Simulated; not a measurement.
# TiC/MgO/NbN: predicting the conductance of a thicker barrier

How it was computed: unnamed code, plane waves with PAW datasets, PBE. Interfaces are relaxed in a short slab (with D3(BJ) where the barrier is layered), set between ideal electrode layers that go on as semi-infinite leads, and the zero-bias conductance G at 300 K comes from T(E) on a typed mesh. The error is the largest of the program's estimates from energy step, mesh, the leads' potential steps and neutrality; its separate bound for narrow resonances between the energies solved isn't counted and can be far larger. The lower electrode is TiC (rock salt 111), the upper NbN (rock salt 111) and the barrier MgO (rock salt 111), on a net of side 3.033 Å; d is the distance between the electrodes' last planes.

The runs shown:

```tsv
planes in the barrier	d (Å)	G (S/m²)	error (%)	lead step (meV)
4	7.53	6.70e11	48	33
6	9.97	7.32e10	55	33
8	12.42	7.11e9	36	33
12	17.32	2.49e8	31	33
14	19.77	5.94e7	36	33
16	22.22	1.49e7	39	33
```

Q: A further run has 18 planes, d = 24.67 Å. Fit G ∝ exp(−βd) to the rows shown and predict its conductance.

Working: Take y = ln G: 27.23, 25.02, 22.69, 19.33, 17.90 and 16.51. The means are d = 14.87 Å and y = 21.45; Σ(Δd Δy) = −121.79 and Σ(Δd)² = 167.92, so the slope is −0.725 Å⁻¹ (β = 0.725 Å⁻¹). At d = 24.67 Å, y = 21.45 − 0.725 × 9.80 = 14.34, or G = 1.69e6 S/m².

Check: The run gave 3.81e6 S/m², with an error estimate of 41 % and a lead step of 33 meV. The prediction is 0.444 times that, too low by a factor of 2.3. Step by step the slopes are 0.91, 0.95, 0.68, 0.58, 0.57 and 0.56 Å⁻¹. How much of this is a real bend and how much error of the rows wasn't traced.

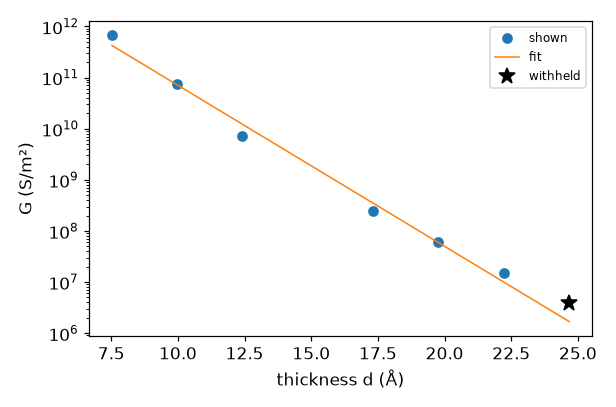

Fit and withheld run.

Caveats: The interfaces are ideal, one cell wide, strained to a common net and relaxed from one registry with their symmetry kept. PBE's gaps are too small, so true decay constants are likely larger where the Fermi level lies deep in a gap. No spin-orbit coupling, phonons, disorder or image charges enter. The rows shown are chosen by tests on error estimates (under 100 to 120 %), lead steps (under 150 meV, though the program warns over 25), intact interfaces and, for fits, a steady trend in the rows shown; the data set holds 414 series of this kind, and not all pass.

Wall times in the study that this comes from, which may hold more runs than are used here (PBE, cutoff 420 eV), all on 4 threads of Arm Neoverse V1, shared host:

| run | formula | atoms | k-mesh | wall time |
| --- | --- | --- | --- | --- |
| cell relaxation | TiC | 6 | 12×12×4 | 4.1 s |
| cell relaxation | NbN | 6 | 12×12×4 | 15 s |
| relaxation of atoms | Mg3Ti2Nb2C2N2O3 | 14 | 8×8×1 | 34 s |
| SCF and transmission | Mg2Ti7Nb8C8N7O2 | 34 | 12×12×1 | 3.2 min |
| SCF and transmission | Mg3Ti7Nb8C8N7O3 | 36 | 12×12×1 | 3.7 min |
| SCF and transmission | Mg4Ti7Nb8C8N7O4 | 38 | 12×12×1 | 3.6 min |
| SCF and transmission | Mg6Ti7Nb8C8N7O6 | 42 | 12×12×1 | 4.2 min |
| SCF and transmission | Mg7Ti7Nb8C8N7O7 | 44 | 12×12×1 | 4.6 min |
| SCF and transmission | Mg8Ti7Nb8C8N7O8 | 46 | 12×12×1 | 5.4 min |
| SCF and transmission | Mg9Ti7Nb8C8N7O9 | 48 | 12×12×1 | 5.8 min |

[Logs are printed without paths, hosts, clocks, repeated set-up lines and the standing remarks that a program may print on its own settings, such as how far it seeks lower states.]
